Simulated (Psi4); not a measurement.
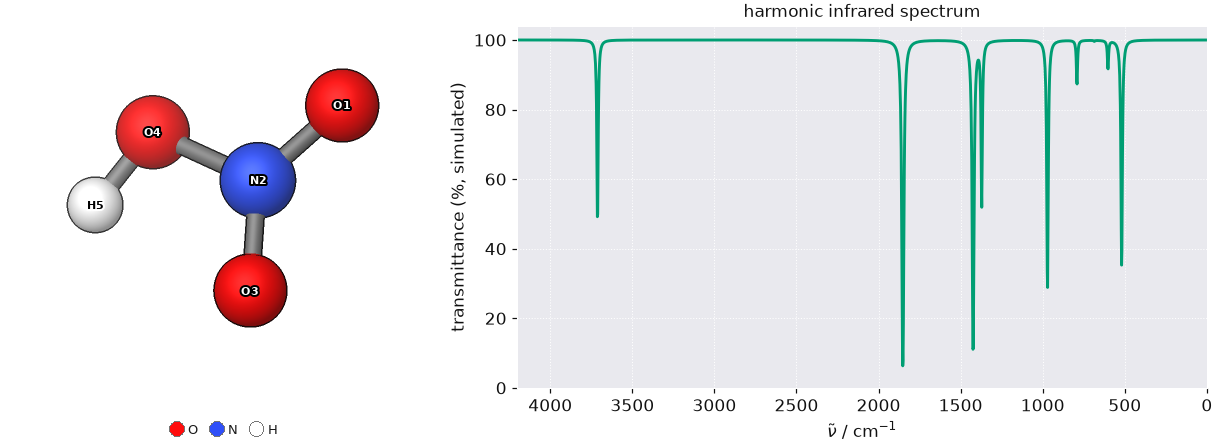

Infrared spectrum of NHO₃, SMILES O=[N+]([O-])O. Unscaled harmonic wavenumbers and double-harmonic intensities, CAM-B3LYP/6-31G(d) in Psi4, at a geometry relaxed at this level, isolated molecule. Lorentzian lines of 8 cm⁻¹ full width. Close modes add up in the curve.

> Which lines are the most intense?

1852.1 cm⁻¹ (364.9 km/mol), 1424.0 cm⁻¹ (297.4 km/mol) and 970.7 cm⁻¹ (162.2 km/mol).

> List the modes.

```
  cm⁻¹  km/mol
 519.1   136.4
 602.5    11.3
 685.7     0.4
 791.3    17.8
 970.7   162.2
1371.5    83.2
1424.0   297.4
1852.1   364.9
3712.1    96.0
```

Caveats: double-zeta basis.

The Psi4 run behind this (5 atoms in its input) needed 2.4 min on one thread of AMD EPYC 7R43 (Zen 3). Command: `psi4 -n 1 calc.inp calc.out`. The host was shared with other jobs.
